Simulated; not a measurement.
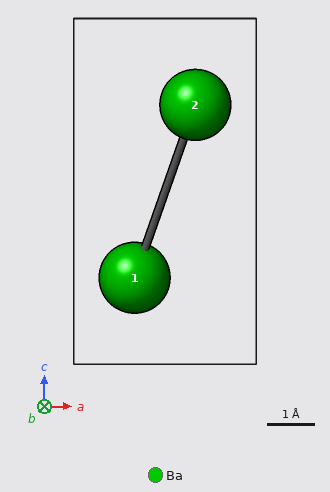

Figure 1. The input geometry (ball-and-stick view of the cell of the calculation, along the b axis; atoms are numbered from 1 in the order of the input). An atom can appear more than once, as a periodic image.

Single-point calculation of Ba

System: Ba (2 atoms in the cell).
Method: DFT, PBEsol, all-electron LAPW, scalar-relativistic, no spin polarisation.

Its volume is 1.04 times that of the source entry. It belongs to a series of runs on one base structure; here: functional pbesol, volume scaled by 1.04. Figures and captions count atoms from 1; the log counts them from 0 in places.

### Input file
```yaml
crystal:
  lattice:
    - [4.5290689889, 0.0, 0.0]
    - [-2.2645344945, 3.9222887999, 0.0]
    - [0.0, 0.0, 7.440292494]
  atoms:
    - { symbol: Ba, position: [0.3333333333, 0.6666666667, 0.25] }
    - { symbol: Ba, position: [0.6666666667, 0.3333333333, 0.75] }
kpoints:
  mp_grid: { grid: [12, 12, 6] }
scf:
  occupations: { method: fermi_dirac, width: 0.05 }
hamiltonian:
  xc: pbesol
  pseudopotentials: { kind: all_electron, lapw: { basis_error: 0.00025 } }
output:
  forces: true
  stress: true
  eigenvalues: true
```

Hardware: 1 thread of Arm Neoverse V1, 24 GiB of memory available, shared host.

Launched with:
```bash
dft run input.yaml --threads 1 --pin off --max-ram 2048MiB --backend cpu --events-out ev --progress --plain --runs-dir out
```

### The program's output
```
LAPW: plane waves up to 4.558 Å⁻¹, error target 2.5e-4 eV per atom; small_component_spin mean_spin; Ba in spheres of 2.265 Å, 20 of its electrons in bands, Dirac shells [] (how accurate: hamiltonian.pseudopotentials.lapw.basis_error, Limitations)
Engine: dft, aarch64-unknown-linux-gnu
Pseudopotentials: kind: all_electron
Pseudopotential: Ba, LAPW, valence charge 20, lapw/all_electron/scalar/gaussian/Ba, Koelling and Harmon's equation, gaussian nucleus
Functional definition: PBEsol
  exchange = pbesol_x
  correlation = pbesol_c
Crystal: 2 atoms, lattice volume = 132.172 Å³
Basis set: ecut = 79.15940399511523 eV, 209 PW (Γ), exchange–correlation at level 2
Bands: 24, of which v1, the nominal top of the filled ones, is band 20 counted from 1 (19 counted from 0)
Symmetry: 24 space group operations
Space group: P63/mmc (ITA 194), of the structure as read, at distance tolerance 5.1e-5 Å
k-points: 76 of 864
Non-local potential: Ba, projectors of the file, none
Initial density: superposition of atomic densities (chi_scale 0.1, normalization cell)
Initial wavefunctions: plane waves of lowest kinetic energy (no species holds an atomic orbital)
Functional: x = pbesol(κ = 0.804, μ = 0.12345679012345678), c = pbesol(β = 0.046)
iter 1 solved again at ethr=1.99e-5 eV; its pass at ethr=1.00e-1 eV (dr2=7.96e-3 eV) is discarded
SCF iter   1: F=—  HF=-442570.694067 eV  |F-HF|=—  |Δ(HF+E_count)|=         —  Δρ=1.55e-3  dr2=7.97e-3  ethr=1.99e-5  ⟨swp⟩=6.0  Hψ=13813  notcnv=0
preconditioner: auto → Kerker (q_TF=auto, 2.236 Å⁻¹)  [metal: Δε(μ)=0.008 eV  Ē_g=1.672 eV  σ=0.050 eV  W_gap=0.04  n_scr=22 (ndim 8)  ℏωp=6.5 eV  f_vac=0.000  D(μ)=3.31/eV (n_scr^D=22)]
SCF iter   2: F=—  HF=-442570.696278 eV  |F-HF|=—  |Δ(HF+E_count)|=   2.21e-3  Δρ=1.26e-3  dr2=5.56e-3  ethr=1.99e-5  ⟨swp⟩=2.0  Hψ=6005  notcnv=0
SCF iter   3: F=—  HF=-442570.697833 eV  |F-HF|=—  |Δ(HF+E_count)|=   1.56e-3  Δρ=6.08e-4  dr2=1.43e-3  ethr=1.39e-5  ⟨swp⟩=2.1  Hψ=6013  notcnv=0
iter 4 solved again at ethr=2.31e-7 eV; its pass at ethr=3.58e-6 eV (dr2=9.26e-5 eV) is discarded
SCF iter   4: F=—  HF=-442570.697723 eV  |F-HF|=—  |Δ(HF+E_count)|=   1.10e-4  Δρ=1.48e-4  dr2=9.23e-5  ethr=2.31e-7  ⟨swp⟩=2.0  Hψ=9842  notcnv=0
SCF iter   5: F=—  HF=-442570.697640 eV  |F-HF|=—  |Δ(HF+E_count)|=   8.26e-5  Δρ=5.61e-5  dr2=1.08e-5  ethr=2.31e-7  ⟨swp⟩=2.3  Hψ=6035  notcnv=0
SCF iter   6: F=—  HF=-442570.697639 eV  |F-HF|=—  |Δ(HF+E_count)|=   6.22e-7  Δρ=3.24e-5  dr2=3.46e-6  ethr=2.71e-8  ⟨swp⟩=2.1  Hψ=6009  notcnv=0
SCF iter   7: F=—  HF=-442570.697640 eV  |F-HF|=—  |Δ(HF+E_count)|=   4.65e-7  Δρ=9.02e-6  dr2=2.86e-7  ethr=8.66e-9  ⟨swp⟩=2.0  Hψ=6005  notcnv=0
SCF iter   8: F=-442570.697640 eV  HF=-442570.697640 eV  |F-HF|=2.27e-9  |Δ(HF+E_count)|=   7.16e-9  Δρ=2.15e-6  dr2=8.57e-9  ethr=7.15e-10  ⟨swp⟩=2.0  Hψ=6006  notcnv=0
SCF 1 converged in 8 iterations: F = -442570.697640 eV  dr2 = 8.57e-9
```

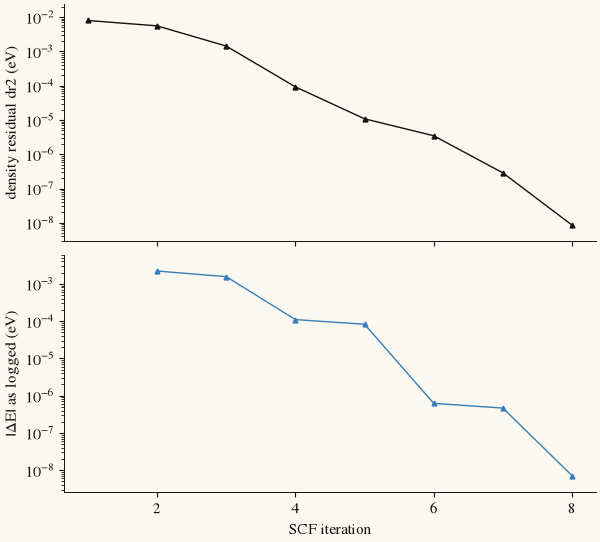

Figure 2. Convergence of the self-consistent field: density residual dr2 and size of the energy change against the SCF iteration. The residual falls at every step.

```
SCF converged after 8 iterations
Free energy (F): -442570.697640 eV
Harris-Foulkes:  -442570.697640 eV  (|F-HF|=2.27e-9)
Internal energy: -442570.669939 eV  (E = F + TS)
E sigma→0 (E₀):  -442570.683789 eV
Entropy (-TS):   -0.027701 eV (-13.851 meV/atom)
Fermi energy:    7.157707 eV
--- Per-component energies (eV) ---
  E_band       = -1696.085268
  E_kinetic    = 471529.922315
  E_xc         = -10608.390094
  E_electrostatic = -903492.202160  (all electrons and nuclei)
  E_smearing   = -0.027701  (= −TS)
  E_closure    = 0.000000  (closes the sum)
  E_atoms      = -442566.516875  (free atoms, spherical and without spin; not in F)
  Σ components = -442570.697640   (vs F -442570.697640, Δ=0.00e0)
  Basis errors (estimates in eV, not in F): energy 7.0e-5 per atom: plane waves 6.4e-5 (3.2e-5 summed), levels above the bands 8.2e-17, relativity 1.5e-9, radial functions 5.4e-6, core shells 9.2e-8; eigenvalues (radial functions only) 2.9e-7; not estimated: angular momenta, meshes, grids; target (lapw.basis_error) 2.5e-4; muffin-tin radii Ba 2.265 Å
--- Forces (eV/Å), atoms counted from 1 ---
  atom   1  Ba     0.00000000    -0.00000000     0.00000000
  atom   2  Ba    -0.00000000     0.00000000     0.00000000
  max |Σ_I F_I| component: 1.16e-18 eV/Å
--- Stress (GPa, compression-positive) ---
       -0.940352       0.000000       0.000000
       -0.000000      -0.940352       0.000000
        0.000000       0.000000      -0.925659
  P = ⅓ Tr σ = -0.9355 GPa (-9.355 kbar)
--- Band table (eV; the first three rows and the last of 76) ---
  k-point 0: bands = ["-77.5846", "-77.5846", "-77.5846", "-77.5846", "-77.5811", "-77.5811", "-77.5800", "-77.5800", "-77.5800", "-77.5800", "-21.7854", "-21.7538", "-7.1336", "-6.7918", "-6.7918", "-6.7416", "-6.7405", "-6.7405", "4.3921", "6.1963", "8.0703", "8.8187", "8.8695", "8.8695"]
  k-point 1: bands = ["-77.5846", "-77.5846", "-77.5846", "-77.5846", "-77.5811", "-77.5811", "-77.5800", "-77.5800", "-77.5800", "-77.5800", "-21.7833", "-21.7559", "-7.1088", "-6.7884", "-6.7884", "-6.7695", "-6.7439", "-6.7439", "4.5078", "6.0996", "7.9911", "8.6994", "8.8345", "8.8345"]
  k-point 2: bands = ["-77.5846", "-77.5846", "-77.5846", "-77.5846", "-77.5811", "-77.5811", "-77.5800", "-77.5800", "-77.5800", "-77.5800", "-21.7775", "-21.7617", "-7.0402", "-6.8444", "-6.7791", "-6.7791", "-6.7534", "-6.7534", "4.8334", "5.7798", "7.9487", "8.4125", "8.8082", "8.8082"]
  k-point 75: bands = ["-77.5846", "-77.5846", "-77.5846", "-77.5846", "-77.5810", "-77.5810", "-77.5800", "-77.5800", "-77.5800", "-77.5800", "-21.7447", "-21.7447", "-7.0569", "-7.0569", "-6.9810", "-6.9810", "-6.8141", "-6.8141", "7.2651", "7.2651", "7.3813", "7.3813", "7.9151", "7.9151"]
```

### Key numbers

| quantity | value |
| --- | --- |
| outcome | converged |
| space group (tolerance 0.01 Å) | P6₃/mmc (194) |
| electrons in bands (core shells apart) | 40 |
| free energy | −442570.6976 eV |
| Fermi energy | 7.158 eV |
| pressure | −0.94 GPa |
| largest force (length of the vector) | under 0.001 eV/Å |
| wall time | 14 s |
| peak memory | 0.35 GiB |
